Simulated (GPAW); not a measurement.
# Where the electrons go in Cu₃Pt

Cu₃Pt (space group Pm3̄m, No. 221); a = 3.736 Å. Plotted is the density by PBE in GPAW (a 450 eV cutoff and 6 × 6 × 6 k-points) minus the superposed densities of free spherical atoms, in a plane that holds the shortest Pt–Cu distance. The geometry is the one relaxed with PBE. Red marks more electrons than in the free atoms, blue fewer; grey discs hide the 0.65 Å about each nucleus in or near the plane. Values under −0.1 e/Å³, found near nuclei, share the last colour.

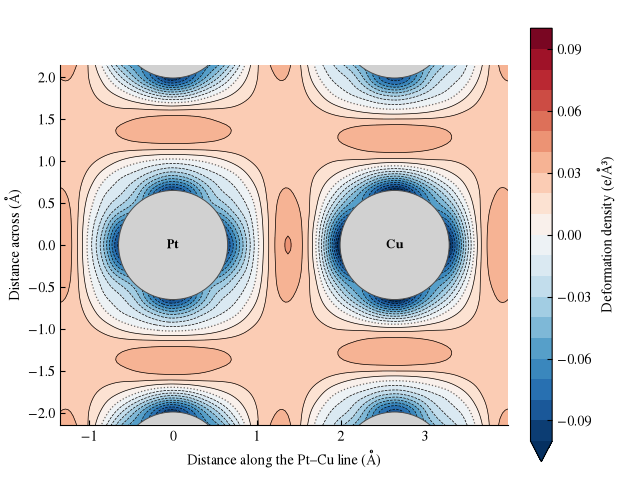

Pt and Cu are 2.64 Å apart, and the deformation density between them is highest about halfway, at 0.045 e/Å³. There is no strong ridge between the nuclei, as is usual for metals, whose bonding electrons are spread over the whole crystal. The structure is taken as given: this run doesn't tell whether it is the form that the compound takes at room conditions.

Values given without a source come from calculations.

Cost of the run (GPAW, SCF and density, PBE, Cu3Pt, 4 atoms, k-mesh 6×6×6, cutoff 450 eV): 18 s of wall time on 4 MPI ranks of Arm Neoverse N1, shared host.
